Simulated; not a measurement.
System: PtSe2/PtSe2 (1T bilayer).

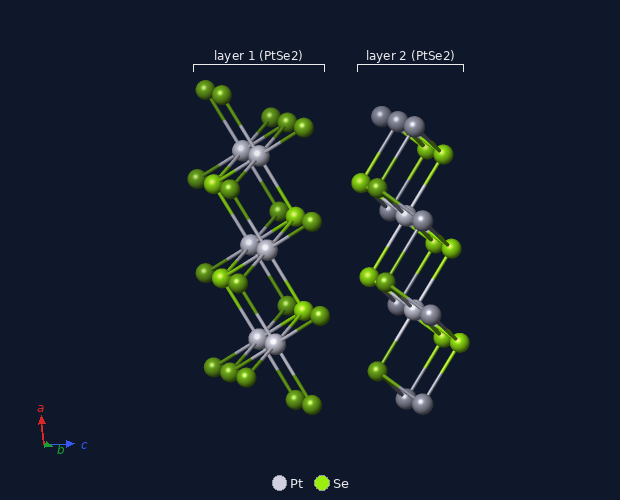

The structure (platinum light grey, selenium green). 2×1×1 cells are drawn. Some periodic images of atoms are drawn too.

The cell holds 6 atoms: 2 Pt and 4 Se. Cell: a = 3.722 Å, b = 3.722 Å, c = 39.000 Å, α = 90.0°, β = 90.0°, γ = 120.0°. Regions: layer 1 (PtSe2), 3 atoms (1 Pt and 2 Se); layer 2 (PtSe2), 3 atoms (1 Pt and 2 Se). Vacuum lies along c.

```xyz
6
Lattice="3.7215 0.0000 0.0000 -1.8608 3.2229 0.0000 0.0000 0.0000 39.0000" Properties=species:S:1:pos:R:3
Pt    0.0000    0.0000   16.8810
Se    0.0000    2.1486   18.1842
Se    1.8608    1.0743   15.5596
Pt    0.0000    2.1486   22.1195
Se    0.0000    0.0000   23.4404
Se    1.8608    1.0743   20.8083
```

The structure was relaxed with PBE-D3(BJ). The runs that relaxed it are not among those shown. Spin-orbit coupling is left out unless a run names it. PAW set soft_2, made with PBE.

Gaps computed with an electronic-structure code without a self-energy: PBE 0.44 eV.

Estimate the G0W0@PBE gap with 6×6×1 mesh, 689 empty bands, screening to 75 eV, default PAW files.

About 1.41 eV: on its mesh the run moves the gap from 0.86 eV by +0.55 eV. Bands and cutoff are finite, so the gap is not at the basis limit. The miss can reach some tenths of an eV and take either sign; the mesh is an error of its own. The mesh in the plane is coarse for a sheet; gap and any exciton binding can still move on denser ones. The runs have no spin polarisation. For a closed low-spin shell that is the natural state; where a d or f shell is open it is a constraint, and the gap is then not the crystal's own. With d states at the gap, one-shot GW leans hard on its start. The many-body steps are scalar-relativistic: spin-orbit coupling is not in them.

Wall times of the underlying runs (PBE, PtSe2, 6 atoms, k-mesh 6×6×1, cutoff 420 eV), all on 8 threads of Arm Neoverse V2, shared host:

| run | empty bands | screening cutoff | frequencies | wall time |
| --- | --- | --- | --- | --- |
| SCF and bands | – | – | – | 7.3 s |
| G0W0 | 689 | 75 eV | contour deformation | 11 min |

[Paths, hosts, dates, memory and timing lines, banners, echoed tables and standing remarks are left out of the program output.]

[Logs are printed without paths, hosts, clocks, repeated set-up lines and the standing remarks that a program may print on its own settings, such as how far it seeks lower states.]

[Runs of the session that timed out or met a known fault of the program may be left out.]

[Cells called generated may have been cut or substituted from an entry of the Crystallography Open Database or the Materials Project.]

[Hosts, paths, dates, database ids (printed as entryN), source tags and the programs' standing remarks are cut or masked in the printed files.]
